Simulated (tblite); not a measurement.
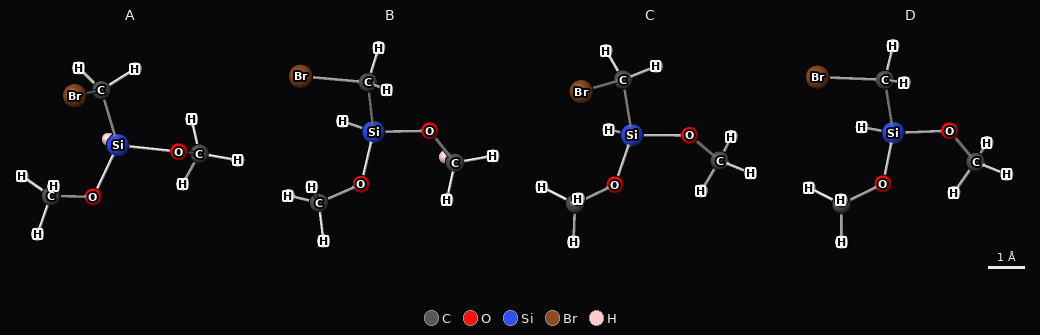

4 geometries from one relaxation of C$_{3}$H$_{9}$BrO$_{2}$Si, in shuffled order. Style: ball-and-stick. Shown at a tilt.

Level of theory: tblite 0.8.0, GFN2-xTB geometry optimisation, gas phase. 

Question: Order the frames from highest to lowest energy.

Answer: A, C, D, B. They are steps 0, 71, 125, 192, at +1.074 eV, +0.141 eV, +0.030 eV relative to the last. Over 192 geometry steps the energy falls by 1.074 eV. The largest move after the best rigid fit is that of the Br atom, 1.45 Å. Largest moves by element: Br 1.45 Å, H 1.41 Å, O 0.85 Å, C 0.44 Å, Si 0.41 Å. Among the contacts that change: O–Si 1.720 → 1.610 Å, C–Si 1.821 → 1.901 Å, O–Si 1.667 → 1.618 Å, C–O 1.356 → 1.403 Å. Among the angles between lasting bonds that change: Si–O–C 110.6° → 127.2°, C–O–Si 118.8° → 130.9°, O–Si–H 104.4° → 114.0°. Among other motions, groups turn about C–Si by about 85°, O–Si by about 60°, O–Si by about 35°. Cost: 1.3 s on 1 thread of Arm Neoverse V2, with other jobs on the host.
